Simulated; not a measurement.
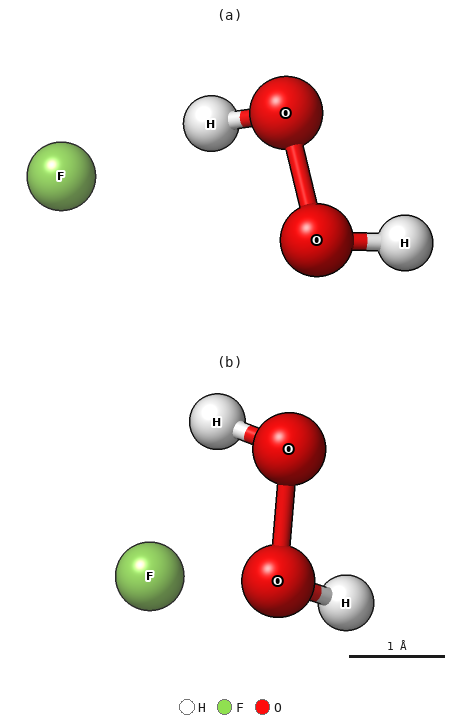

The structure of H2O2F (multiplicity 2) before (top) and after (bottom) a relaxation, at one scale.

A ball-and-stick model, seen at a tilt.

The run was meant to prepare an end point of a later path (reaction) calculation, from a guessed geometry; whether the relaxed structure still is that end point isn't judged here.

Level of theory: UKS BHLYP-D4/def2-SVP. Settings: collinear spin; force threshold 0.03 eV/Å; at most 50 steps.

> What changed between the two?

The energy falls by 17.0 kJ/mol in 16 geometry steps. Largest force component: 0.19 eV/Å at the start, 0.0094 eV/Å at the end. The largest move after the best rigid fit is that of the F atom, 1.17 Å. Largest moves by element: F 1.17 Å, H 0.87 Å, O 0.47 Å. Among the contacts that change: O–O 1.411 → 1.397 Å. Among other motions, groups turn about O–O by about 25°. The run took 83 s on 1 thread of Arm Neoverse V1 (shared host), peak memory 0.13 GiB.
